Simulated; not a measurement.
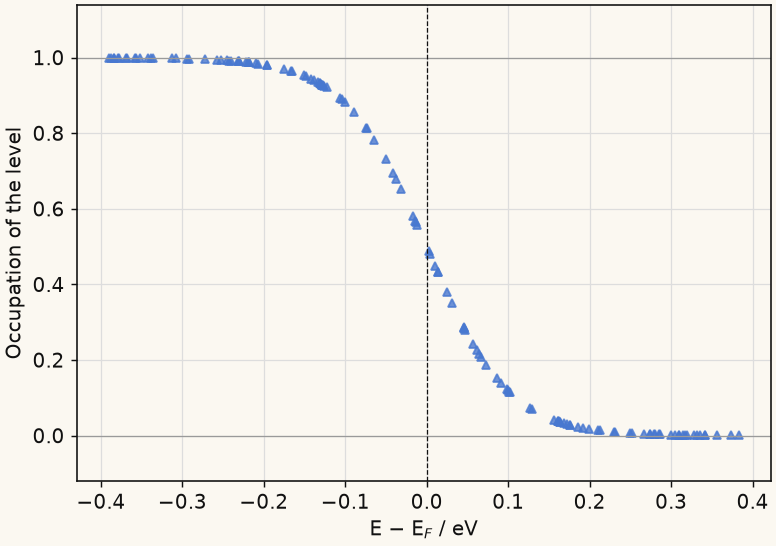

Occupations of the one-electron levels of the k mesh against their energy, from a run on TiH, space group Fm-3m (No. 225), 2 atoms in the cell, with the program.

**Which smearing scheme was used (Fermi-Dirac, Gaussian, Methfessel-Paxton or cold), and about what width?**

Fermi-Dirac smearing with a width of 0.05 eV. The occupations stay between 0 and 1 and have long exponential tails; the slope at the Fermi level is 1/(4 × width).

Cost: the run behind this (2 atoms in its input) took 6.7 s (wall time) on one thread of Arm Neoverse V1. The host was shared with other jobs. The program was a development build.
